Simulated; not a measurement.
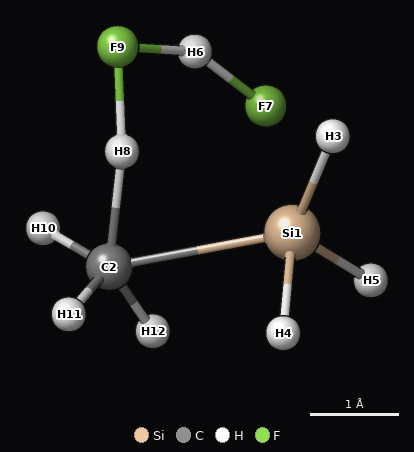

This is the input geometry for a saddle-point search of CH₈F₂Si (coarse preliminary run). A ball-and-stick model, seen face on.

The reaction that was planned forms Si1–F7, H6–F9, C2–H8 and breaks Si1–C2, H6–F7, H8–F9 (atoms numbered from 1 in input order).

Method: RKS PBE0-D4/def2-SVP.

Input file:
```yaml
crystal:
  periodic: [false, false, false]
  atoms:
    - {symbol: Si, position_ang: [-0.734016, -0.510143, -0.764930]}
    - {symbol: C, position_ang: [-0.043805, 0.054766, 1.217131]}
    - {symbol: H, position_ang: [0.169908, -1.066032, -1.805924]}
    - {symbol: H, position_ang: [-1.245322, -1.760165, -0.087999]}
    - {symbol: H, position_ang: [-1.990174, 0.178826, -1.160525]}
    - {symbol: H, position_ang: [1.234575, 0.973227, -0.950275]}
    - {symbol: F, position_ang: [0.108803, 1.242615, -1.251128]}
    - {symbol: H, position_ang: [1.042247, 0.044610, 0.343112]}
    - {symbol: F, position_ang: [2.021089, 0.363188, -0.283988]}
    - {symbol: H, position_ang: [0.481430, 0.930159, 1.636579]}
    - {symbol: H, position_ang: [0.058714, -0.824003, 1.864939]}
    - {symbol: H, position_ang: [-1.103350, 0.372852, 1.243008]}
basis:
  gaussian: {orbitals: def2-SVP}
hamiltonian: {xc: pbe0, dispersion: d4}
saddle:
  f_tol: 0.04
  max_steps: 70
  order_check: false
  mode_guess:
    - [0.1029, 0.6144, -1.1545]
    - [1.0966, 0.2526, 0.2850]
    - [0.0000, 0.0000, 0.0000]
    - [0.0000, 0.0000, 0.0000]
    - [0.0000, 0.0000, 0.0000]
    - [1.5979, -0.7345, 0.8078]
    - [-1.3617, -0.6491, -0.0090]
    - [-1.5911, -0.2570, 1.1472]
    - [0.1554, 0.7736, -1.0765]
    - [0.0000, 0.0000, 0.0000]
    - [0.0000, 0.0000, 0.0000]
    - [0.0000, 0.0000, 0.0000]
```

Where does the saddle-point search end?

Answer. The search converged after 11 steps with a largest force component of 0.0027 eV/Å and a curvature of −10.90 eV/Å² along the mode that it followed. H12 moves most after the best rigid fit: 0.072 Å. Largest moves by element: H 0.072 Å, F 0.057 Å, C 0.055 Å, Si 0.044 Å. Near-neighbour distances that change, for instance: Si1–C2 2.173 → 2.084 Å, C2–H8 1.394 → 1.305 Å, H6–F7 1.196 → 1.119 Å, H8–F9 1.205 → 1.266 Å. Among the angles between lasting bonds that change: H8–C2–H11 107.0° → 109.6°.

The structure at the end:

```xyz
12

Si   -0.7151   -0.5130   -0.7250
C    -0.0357    0.0301    1.1686
H     0.1852   -1.0706   -1.7662
H    -1.2448   -1.7619   -0.0617
H    -1.9630    0.1900   -1.1234
H     1.1906    0.9759   -0.9168
F     0.1499    1.2427   -1.2295
H     0.9871    0.0401    0.3574
F     1.9969    0.4055   -0.3137
H     0.4966    0.8989    1.5955
H     0.0312   -0.8370    1.8339
H    -1.0788    0.3992    1.1808
```

After the run, drawn alike:

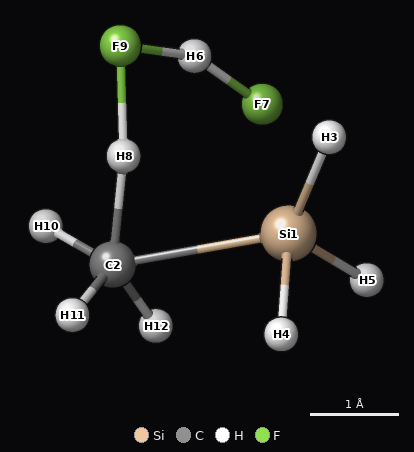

The run behind this (12 atoms in its input) took 46 s of wall time on 4 threads (processor not recorded). The program was a development build.
